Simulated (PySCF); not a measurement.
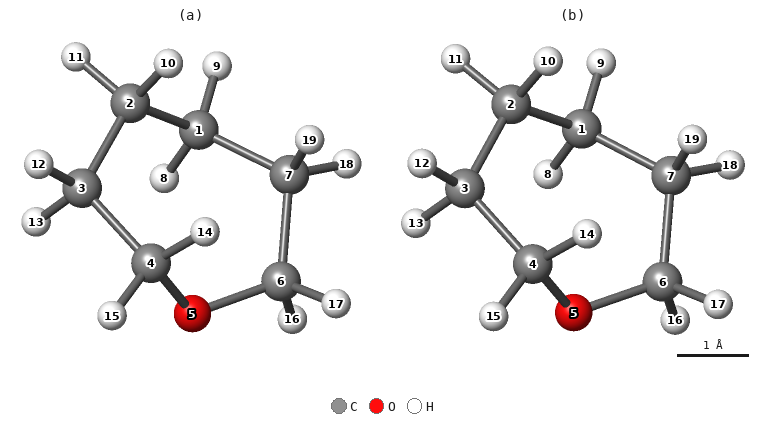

The structure of C₆H₁₂O before (left) and after (right) a relaxation, at one scale.

Style: ball-and-stick. Shown at a tilt.

The start comes from GFN2-xTB.

Computed with PySCF 2.14.0, density-fitted response routines, PBE0-D3(BJ)/def2-SVP geometry optimisation, gas phase. 

> What changed between the two?

After 3 geometry steps the energy has fallen by 4.73 kJ/mol. Largest force component: 0.77 eV/Å at the start, 0.0075 eV/Å at the end. The atom that moves furthest after the best rigid fit is H8 (0.097 Å). Largest moves by element: H 0.097 Å, C 0.033 Å, O 0.019 Å. Among the contacts that change: C1–H8 1.091 → 1.104 Å, C2–H10 1.094 → 1.106 Å, C4–H14 1.097 → 1.108 Å, C4–O5 1.412 → 1.404 Å. The run took about 28 core-seconds on a shared host.
